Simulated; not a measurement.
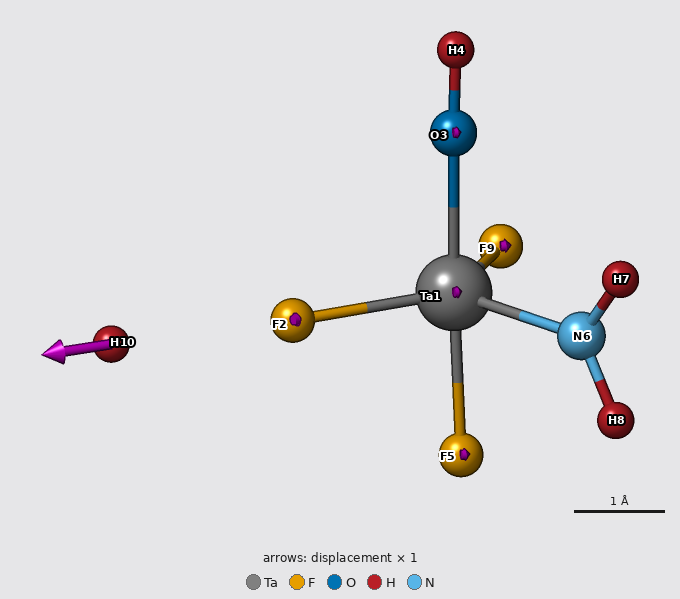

This is a relaxation of TaNH4OF3 (multiplicity 2). The starting structure is drawn; purple arrows show the displacements, at their true length. The two geometries are superimposed by the best rigid fit.

A ball-and-stick model, seen face on.

The run was meant to prepare an end point of a later path (reaction) calculation, from a guessed geometry; whether the relaxed structure still is that end point isn't judged here.

Method: UKS PBE/def2-SVP. (collinear spin; force threshold 0.03 eV/Å; at most 50 steps)

> What did the optimiser do to the structure, and how much energy did it gain?

After 6 geometry steps the energy has fallen by 7.23 kJ/mol. The largest force component goes from 0.63 to 0.014 eV/Å. The atom that moves furthest after the best rigid fit is H10 (0.83 Å). Largest moves by element: H 0.83 Å, F 0.13 Å, Ta 0.10 Å, O 0.10 Å, N 0.07 Å. Near-neighbour distances that change, for instance: Ta1–F2 1.918 → 1.898 Å. Among the angles between lasting bonds that change: Ta1–O3–H4 176.0° → 178.1°.

The PBE/def2-SVP relaxation behind this (10 atoms in its input) took 10 s of wall time on 4 threads of AMD EPYC 9R45 (Zen 5), with a peak memory of 0.23 GiB. Launch command: `dft run input.yaml --threads 4 --pin off --max-ram 5120MiB --backend cpu --events-out ev --progress --plain --runs-dir out`. The host was shared, and the program was a development build.
